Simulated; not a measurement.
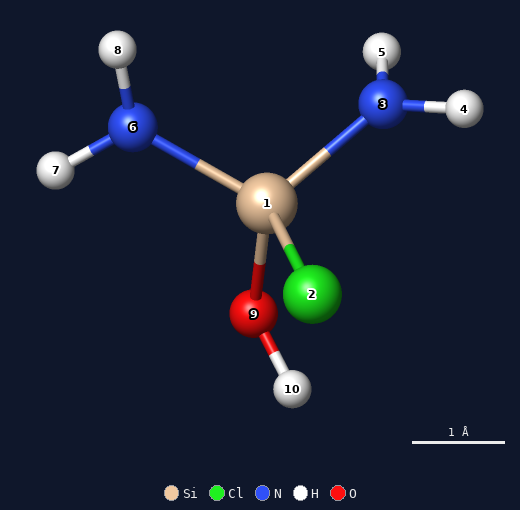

Fig. 1: The starting structure (ball-and-stick view, seen on its broad side; atoms are numbered from 1 in the order of the input). Bond lengths as drawn: Cl–Si 2.11 Å, H–N 1.00 Å, H–O 0.95 Å, N–Si 1.69 Å and O–Si 1.65 Å.

## Run report: SiN2H5ClO, molecular dynamics (part 1 of 2)

The run: molecular dynamics of SiN2H5ClO. Method and program: RHF/def2-SVP.

One setting was made poor on purpose. It belongs to a series of runs on one base structure; here: dynamics from the last frame of an earlier run. Figures and captions count atoms from 1; the log counts them from 0 in places.

Input file
```yaml
crystal:
  periodic: [false, false, false]
  atoms:
    - { symbol: Si, position_ang: [-0.038009, 0.048103, -0.047149] }
    - { symbol: Cl, position_ang: [0.196875, -0.147529, 2.038709] }
    - { symbol: "N", position_ang: [1.545144, 0.098441, -0.635466] }
    - { symbol: H, position_ang: [2.3539, -0.193657, -0.133569] }
    - { symbol: H, position_ang: [1.677867, 0.168028, -1.624889] }
    - { symbol: "N", position_ang: [-0.889512, 1.396568, -0.59969] }
    - { symbol: H, position_ang: [-1.885094, 1.369042, -0.677512] }
    - { symbol: H, position_ang: [-0.533604, 2.327939, -0.571389] }
    - { symbol: O, position_ang: [-0.939144, -1.264353, -0.493474] }
    - { symbol: H, position_ang: [-0.951719, -2.008269, 0.092613] }
basis:
  gaussian: { orbitals: def2-SVP }
hamiltonian:
  xc: hf
md:
  timestep: 2.0
  n_steps: 40
  ensemble: nvt_langevin
  temperature: 100.0
  initial_velocities: maxwell_boltzmann
  seed: 200158
  friction: 0.001
```

Hardware: 1 thread of Arm Neoverse V2, 24 GiB of memory available, shared host.

Run as:
```bash
dft run input.yaml --threads 1 --pin off --max-ram 2048MiB --backend cpu --events-out ev --progress --plain --runs-dir out
```

Output
```
Engine: dft, aarch64-unknown-linux-gnu
Functional definition: HF
  exchange = exact_x
  correlation = 0
1072 factors; integrals over basis functions are off by at most 4.8e-4 eV
mean field evaluation 1: about -25435.6223 eV, gradient 4.7e1 eV
mean field evaluation 2: about -25435.6637 eV, gradient 4.7e1 eV
mean field evaluation 4: about -25440.0005 eV, gradient 3.0e0 eV
mean field evaluation 8: about -25440.0327 eV, gradient 1.9e-1 eV
mean field -25440.03280210 eV, -934.9039616036 hartree, gradient 4.5e-5 eV, S^2 0.000000; 0 other end points of the search recorded, 0 dependent functions left out
the calculation of the forces begins
reference -25440.03280210 eV, -934.9039616036 hartree; 29, 29 occupied and 74, 74 virtual orbitals, 1072 factors
md step     0: t =     0.00 fs  T =    90.0 K  F+E_penalty+E_count = -25440.03280210 eV  E_kin = 0.116334 eV  (35 SCF iters)
these checks for a lower state are left out or cut short: starts, cluster_reference, orbital_swaps, neighbouring_geometries, increment
1072 factors; integrals over basis functions are off by at most 4.9e-4 eV
mean field evaluation 16: about -25439.9740 eV, gradient 1.8e-4 eV
mean field -25439.97404739 eV, -934.9018024077 hartree, gradient 1.8e-5 eV, S^2 0.000000; 0 other end points of the search recorded, 0 dependent functions left out
[... from here on the field's lines of each further geometry are left out, up to the last ...]
md step     1: t =     2.00 fs  T =    76.7 K  F+E_penalty+E_count = -25439.97404739 eV  E_kin = 0.099138 eV  (33 SCF iters)
md step     2: t =     4.00 fs  T =    87.7 K  F+E_penalty+E_count = -25440.00189546 eV  E_kin = 0.113355 eV  (33 SCF iters)
md step     3: t =     6.00 fs  T =    82.1 K  F+E_penalty+E_count = -25439.99366447 eV  E_kin = 0.106148 eV  (32 SCF iters)
md step     4: t =     8.00 fs  T =    76.4 K  F+E_penalty+E_count = -25439.97338454 eV  E_kin = 0.098803 eV  (32 SCF iters)
md step     5: t =    10.00 fs  T =    82.8 K  F+E_penalty+E_count = -25440.01545842 eV  E_kin = 0.107043 eV  (32 SCF iters)
md step     6: t =    12.00 fs  T =    71.9 K  F+E_penalty+E_count = -25439.98397640 eV  E_kin = 0.092979 eV  (33 SCF iters)
md step     7: t =    14.00 fs  T =    77.8 K  F+E_penalty+E_count = -25440.00842656 eV  E_kin = 0.100607 eV  (32 SCF iters)
md step     8: t =    16.00 fs  T =    75.6 K  F+E_penalty+E_count = -25439.99533840 eV  E_kin = 0.097735 eV  (33 SCF iters)
md step     9: t =    18.00 fs  T =    66.9 K  F+E_penalty+E_count = -25439.97368133 eV  E_kin = 0.086466 eV  (33 SCF iters)
md step    10: t =    20.00 fs  T =    68.4 K  F+E_penalty+E_count = -25439.99561044 eV  E_kin = 0.088467 eV  (32 SCF iters)
md step    11: t =    22.00 fs  T =    44.8 K  F+E_penalty+E_count = -25439.92807864 eV  E_kin = 0.057869 eV  (33 SCF iters)
md step    12: t =    24.00 fs  T =    56.5 K  F+E_penalty+E_count = -25439.97602470 eV  E_kin = 0.073037 eV  (33 SCF iters)
md step    13: t =    26.00 fs  T =    43.5 K  F+E_penalty+E_count = -25439.94366222 eV  E_kin = 0.056182 eV  (34 SCF iters)
md step    14: t =    28.00 fs  T =    48.8 K  F+E_penalty+E_count = -25439.96297381 eV  E_kin = 0.063046 eV  (33 SCF iters)
md step    15: t =    30.00 fs  T =    54.3 K  F+E_penalty+E_count = -25439.98160452 eV  E_kin = 0.070146 eV  (34 SCF iters)
md step    16: t =    32.00 fs  T =    50.7 K  F+E_penalty+E_count = -25439.96106755 eV  E_kin = 0.065538 eV  (33 SCF iters)
md step    17: t =    34.00 fs  T =    62.6 K  F+E_penalty+E_count = -25439.99575359 eV  E_kin = 0.080969 eV  (33 SCF iters)
md step    18: t =    36.00 fs  T =    54.0 K  F+E_penalty+E_count = -25439.95453839 eV  E_kin = 0.069779 eV  (33 SCF iters)
md step    19: t =    38.00 fs  T =    56.0 K  F+E_penalty+E_count = -25439.97483405 eV  E_kin = 0.072406 eV  (33 SCF iters)
md step    20: t =    40.00 fs  T =    51.9 K  F+E_penalty+E_count = -25439.96713054 eV  E_kin = 0.067148 eV  (33 SCF iters)
md step    21: t =    42.00 fs  T =    44.4 K  F+E_penalty+E_count = -25439.95030059 eV  E_kin = 0.057399 eV  (35 SCF iters)
md step    22: t =    44.00 fs  T =    54.4 K  F+E_penalty+E_count = -25439.98973501 eV  E_kin = 0.070338 eV  (33 SCF iters)
md step    23: t =    46.00 fs  T =    51.4 K  F+E_penalty+E_count = -25439.96620862 eV  E_kin = 0.066499 eV  (32 SCF iters)
md step    24: t =    48.00 fs  T =    69.2 K  F+E_penalty+E_count = -25440.00518419 eV  E_kin = 0.089500 eV  (33 SCF iters)
md step    25: t =    50.00 fs  T =    67.3 K  F+E_penalty+E_count = -25439.98752763 eV  E_kin = 0.086981 eV  (33 SCF iters)
md step    26: t =    52.00 fs  T =    72.9 K  F+E_penalty+E_count = -25439.98470998 eV  E_kin = 0.094292 eV  (33 SCF iters)
md step    27: t =    54.00 fs  T =    75.5 K  F+E_penalty+E_count = -25440.00003464 eV  E_kin = 0.097609 eV  (33 SCF iters)
md step    28: t =    56.00 fs  T =    59.7 K  F+E_penalty+E_count = -25439.95472991 eV  E_kin = 0.077158 eV  (33 SCF iters)
md step    29: t =    58.00 fs  T =    71.3 K  F+E_penalty+E_count = -25439.99702916 eV  E_kin = 0.092186 eV  (33 SCF iters)
md step    30: t =    60.00 fs  T =    61.8 K  F+E_penalty+E_count = -25439.96720531 eV  E_kin = 0.079943 eV  (34 SCF iters)
md step    31: t =    62.00 fs  T =    68.6 K  F+E_penalty+E_count = -25439.98564114 eV  E_kin = 0.088663 eV  (33 SCF iters)
md step    32: t =    64.00 fs  T =    74.3 K  F+E_penalty+E_count = -25439.99962474 eV  E_kin = 0.096100 eV  (33 SCF iters)
md step    33: t =    66.00 fs  T =    79.7 K  F+E_penalty+E_count = -25439.98673605 eV  E_kin = 0.103042 eV  (33 SCF iters)
md step    34: t =    68.00 fs  T =    97.1 K  F+E_penalty+E_count = -25440.02429643 eV  E_kin = 0.125476 eV  (32 SCF iters)
md step    35: t =    70.00 fs  T =    87.2 K  F+E_penalty+E_count = -25439.98042301 eV  E_kin = 0.112701 eV  (33 SCF iters)
md step    36: t =    72.00 fs  T =    91.0 K  F+E_penalty+E_count = -25439.99834560 eV  E_kin = 0.117577 eV  (32 SCF iters)
md step    37: t =    74.00 fs  T =    84.1 K  F+E_penalty+E_count = -25439.98703976 eV  E_kin = 0.108768 eV  (34 SCF iters)
md step    38: t =    76.00 fs  T =    73.3 K  F+E_penalty+E_count = -25439.96523390 eV  E_kin = 0.094807 eV  (32 SCF iters)
md step    39: t =    78.00 fs  T =    82.5 K  F+E_penalty+E_count = -25440.00857134 eV  E_kin = 0.106672 eV  (33 SCF iters)
the calculation of the forces begins
reference -25439.96776596 eV, -934.9015715697 hartree; 29, 29 occupied and 74, 74 virtual orbitals, 1072 factors
1072 factors; integrals over basis functions are off by at most 5.0e-4 eV
mean field evaluation 320: about -25439.9678 eV, gradient 4.3e-5 eV
mean field -25439.96776596 eV, -934.9015715697 hartree, gradient 1.7e-5 eV, S^2 0.000000; 1 other end points of the search recorded, 0 dependent functions left out
the calculation of the forces begins
reference -25439.96776596 eV, -934.9015715697 hartree; 29, 29 occupied and 74, 74 virtual orbitals, 1072 factors
md step    40: t =    80.00 fs  T =    71.9 K  F+E_penalty+E_count = -25439.96776596 eV  E_kin = 0.092926 eV  (37 SCF iters)
```

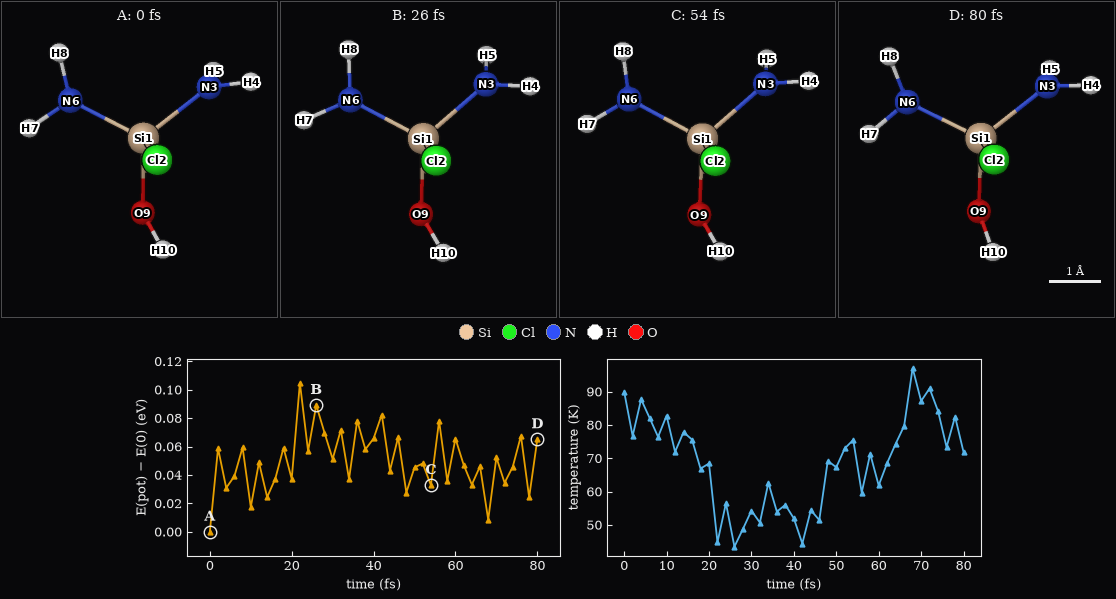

Fig. 2: Frames of the molecular dynamics (ball-and-stick, seen at a tilt) above the curves, on which the letters mark them. The trajectory kept here has 41 frames over 80 fs. The temperature starts at 90 K, ranges from 43 to 97 K and averages 71 K over the second half. The potential energy ends 0.065 eV above its first value. After an unweighted best fit of the last frame on the first, the root-mean-square displacement is 0.08 Å.

```
Total energy: -25439.96776596 eV, -934.9015715697 hartree
Atom 0 at     0.007831     0.047778    -0.018922 Å, force     0.826524     0.017663    -0.308668 eV/Å
Atom 1 at     0.189511    -0.267510     2.032056 Å, force    -0.046488     0.008225     0.164415 eV/Å
Atom 2 at     1.612183    -0.080101    -0.605450 Å, force    -0.955631     0.308300     0.535289 eV/Å
Atom 3 at     2.334277    -0.596049    -0.161286 Å, force     0.231158    -0.210351     0.130784 eV/Å
Atom 4 at     1.749133     0.055815    -1.576233 Å, force     0.309375     0.052614    -0.590299 eV/Å
Atom 5 at    -0.679539     1.510424    -0.515087 Å, force    -0.280320     0.390322     0.103158 eV/Å
Atom 6 at    -1.677765     1.518917    -0.592880 Å, force    -0.055435     0.038612    -0.085717 eV/Å
Atom 7 at    -0.325302     2.440501    -0.376582 Å, force     0.183010    -0.378140     0.010186 eV/Å
Atom 8 at    -1.058664    -1.068678    -0.561409 Å, force    -0.761146    -1.662781     1.213287 eV/Å
Atom 9 at    -1.314394    -1.811119     0.022363 Å, force     0.548951     1.435536    -1.172435 eV/Å
Dipole moment:     0.022360     0.036092    -0.173766 e Å
```

Trajectory as extended XYZ (Å, eV, eV/Å), 20 of the 41 frames kept, from step=0 to step=40
```
10
Properties=species:S:1:pos:R:3:forces:R:3 step=0 time_fs=0.0 energy=-25440.03280 temperature=90.0
Si   -0.0380    0.0481   -0.0471   -0.0814  -0.5319   0.1692
Cl    0.1969   -0.1475    2.0387   -0.0619   0.0956  -0.2209
N     1.5451    0.0984   -0.6355   -0.0501   0.1892  -0.1678
H     2.3539   -0.1937   -0.1336    0.1181  -0.0983   0.0489
H     1.6779    0.1680   -1.6249    0.2159   0.0170  -0.0063
N    -0.8895    1.3966   -0.5997   -0.2160  -0.1176   0.0335
H    -1.8851    1.3690   -0.6775   -0.1016   0.0174  -0.0068
H    -0.5336    2.3279   -0.5714    0.1311   0.0659   0.0058
O    -0.9391   -1.2644   -0.4935    0.0499   0.2405   0.3019
H    -0.9517   -2.0083    0.0926   -0.0039   0.1223  -0.1574
10
Properties=species:S:1:pos:R:3:forces:R:3 step=2 time_fs=4.0 energy=-25440.00190 temperature=87.7
Si   -0.0471    0.0484   -0.0454    0.8993  -0.5111   0.1572
Cl    0.1934   -0.1561    2.0356   -0.0789   0.0983  -0.1300
N     1.5546    0.0980   -0.6345   -0.2185   0.1267  -0.0240
H     2.3729   -0.2231   -0.1505   -0.2495   0.0296  -0.1238
H     1.6839    0.2258   -1.6217    0.2075  -0.0384   0.1440
N    -0.8708    1.4007   -0.6021   -0.5854   0.3985  -0.0504
H    -1.8733    1.4135   -0.6184    0.0636  -0.0475  -0.0463
H    -0.4942    2.3281   -0.6215    0.1498  -0.1414   0.0444
O    -0.9435   -1.2529   -0.4879   -0.2493  -1.2354   1.0859
H    -0.9685   -2.0203    0.1114    0.0614   1.3207  -1.0570
10
Properties=species:S:1:pos:R:3:forces:R:3 step=4 time_fs=8.0 energy=-25439.97339 temperature=76.4
Si   -0.0513    0.0453   -0.0429    1.3128  -0.1909  -0.0400
Cl    0.1899   -0.1640    2.0320   -0.0792   0.0825  -0.0595
N     1.5606    0.0998   -0.6333   -0.6508   0.2131  -0.0942
H     2.3702   -0.2527   -0.1739    0.0487  -0.1185   0.2066
H     1.7214    0.2819   -1.6048    0.0372  -0.0147   0.0022
N    -0.8573    1.4092   -0.6035   -0.3484   0.0813   0.0324
H    -1.8558    1.4474   -0.5668   -0.0646   0.0876  -0.0966
H    -0.4339    2.3115   -0.6662    0.0578   0.0140   0.0547
O    -0.9502   -1.2456   -0.4774   -0.1893   2.1211  -1.6593
H    -0.9828   -1.9627    0.0721   -0.1241  -2.2754   1.6537
10
Properties=species:S:1:pos:R:3:forces:R:3 step=6 time_fs=12.0 energy=-25439.98398 temperature=71.9
Si   -0.0491    0.0409   -0.0401    1.1324   0.2446  -0.2220
Cl    0.1867   -0.1716    2.0278   -0.0360   0.0731   0.0815
N     1.5600    0.1031   -0.6315    0.0297   0.0285  -0.0680
H     2.3629   -0.2933   -0.1764   -0.3182   0.0563   0.0612
H     1.7677    0.3354   -1.5875   -0.1904  -0.0555   0.1772
N    -0.8472    1.4195   -0.6031   -0.0098  -0.1140   0.1435
H    -1.8427    1.4919   -0.5323    0.0216   0.1789  -0.1190
H    -0.3681    2.2928   -0.7058   -0.1765  -0.0198   0.0765
O    -0.9597   -1.2324   -0.4726   -0.5765  -1.9806   1.0452
H    -1.0050   -2.0178    0.1106    0.1237   1.5886  -1.1761
10
Properties=species:S:1:pos:R:3:forces:R:3 step=8 time_fs=16.0 energy=-25439.99534 temperature=75.6
Si   -0.0419    0.0378   -0.0386    0.4648   0.4102  -0.3933
Cl    0.1835   -0.1795    2.0239    0.0078   0.0502   0.1646
N     1.5581    0.1072   -0.6306   -0.2360  -0.0250   0.2346
H     2.3265   -0.3283   -0.1668    0.0748  -0.0394   0.0966
H     1.7863    0.3843   -1.5611   -0.0732   0.0017  -0.1833
N    -0.8369    1.4272   -0.6014    0.0962  -0.3060   0.1930
H    -1.8248    1.5591   -0.5171    0.0264   0.0408  -0.0828
H    -0.3225    2.2716   -0.7357   -0.0759   0.1806   0.0568
O    -0.9729   -1.2284   -0.4634   -0.1890   1.3336  -1.2387
H    -1.0171   -1.9703    0.0685   -0.0959  -1.6467   1.1525
```

Timing: the run behind this (10 atoms in its input) took 70 s of wall time on one thread of Arm Neoverse V2. The machine was shared, so the time is rough. The program was a development build.
